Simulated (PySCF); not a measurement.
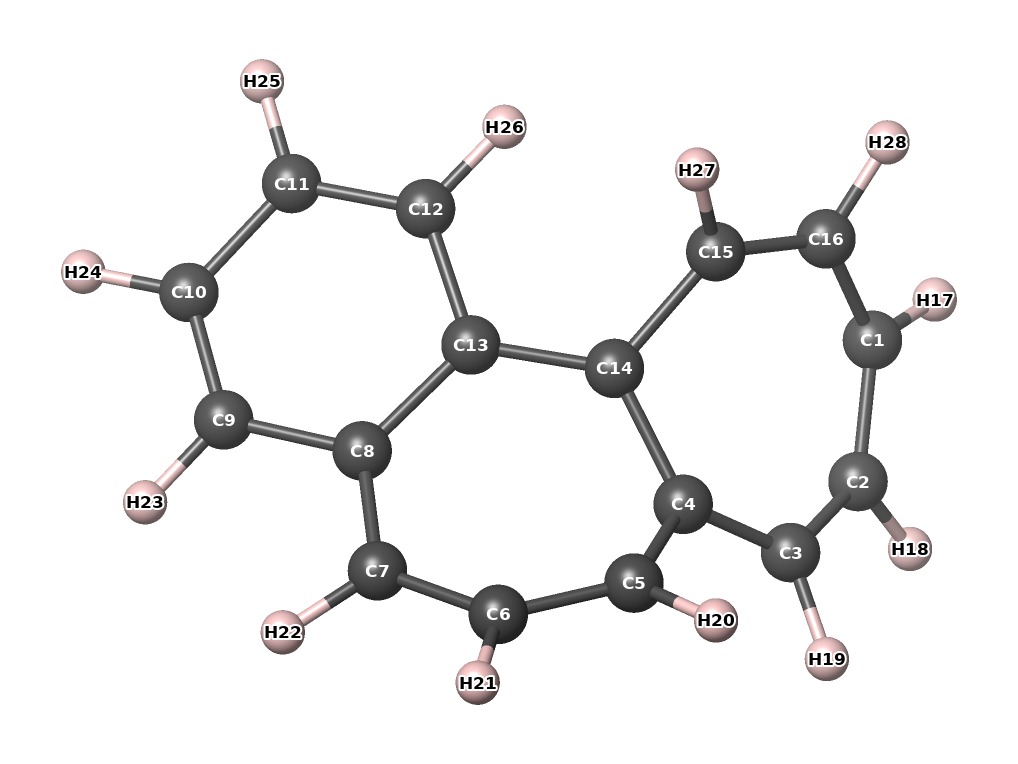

The computed structure is the end point of a GFN2-xTB optimisation. No frequency run is at hand to confirm it as a minimum. Properties computed with delta-SCF UKS SCAN, pcX-2 on the ionised atom, pcseg-1 elsewhere, spin-free X2C (atomic blocks) (PySCF 2.14.0).

Give the core-electron binding energies (to vacuum) of C12 1s, C13 1s.

```csv
atom,level,binding energy (eV)
C12,1s,289.6
C13,1s,290.0
```

The PySCF run behind this (28 atoms in its input) needed 2.8 min (wall time) on one thread of Arm Neoverse V1, with a peak memory of 0.71 GiB. The host was shared with other jobs, which can slow a run.
